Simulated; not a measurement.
# A thicker film of MgSe (001) from two thinner ones

In a field along its normal an insulating film takes a dipole p. Written as a length, p/(ε₀AE), it should grow by 1 − 1/ε for each ångström added.

How it was computed: unnamed code, plane waves with PAW datasets (the program's set soft_2), PBEsol; rocksalt films relaxed at a bulk in-plane lattice constant near the measured one, then held in weak fields of both signs with a dipole correction (A is the cell's area, E the outer field).

```
    run  distance between the outer atoms (Å)  p/(ε₀AE) (Å)
3 units                                 5.592         7.555
5 units                                11.079        12.173
8 units                                19.257             ?
```

**Question.** What value belongs in the row marked “?”, and how far can the other rows tell?

Two rows fix a line: slope = (12.173 − 7.555) / (11.079 − 5.592) = 0.8416, intercept 2.8488. That slope means ε = 1/(1 − 0.8416) = 6.31. At 19.257 it gives 0.8416 × 19.257 + 2.8488 = 19.055 Å, beyond the rows fitted. Rounding of the rows alone allows about ±0.004 Å there; two rows can't show whether the line holds.

The run itself gives 19.116 Å: a miss of +0.061 Å, or 0.3 % of the value. The length is met to within 1 %, though ε is more sensitive than the length: the two thickest films give ε = 6.62.

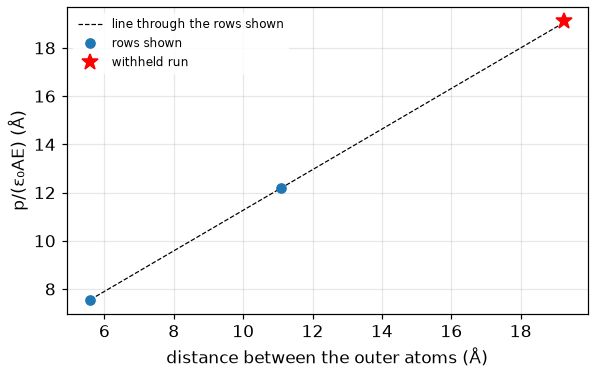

The fit and the withheld run.

**Limits.** This is the electronic response alone. A unit is one step of the cut along the normal (a plane, a pair of planes or a cell), and the layers relax along it, away from their bulk spacing where the functional's lattice constant differs from the one held.

Wall times in the study that this comes from, which may hold more runs than are used here (PBEsol, MgSe, k-mesh 8×8×1, cutoff 420 eV), all on 4 threads of Arm Neoverse N1, shared host:

| run | atoms | runs | wall time |
| --- | --- | --- | --- |
| relaxation of atoms | 6 | 3 | 41 to 69 s each |
| SCF | 6 | 2 | 17 s each |
| relaxation of atoms | 10 | 3 | 69 s to 2.2 min each |
| SCF | 10 | 2 | 36 to 37 s each |
| relaxation of atoms and DOS | 16 | 1 | 6.1 min |
| SCF | 16 | 2 | 95 s each |
| relaxation of atoms | 16 | 2 | 2.9 min each |

[Logs are printed without paths, hosts, clocks, repeated set-up lines and the standing remarks that a program may print on its own settings, such as how far it seeks lower states.]
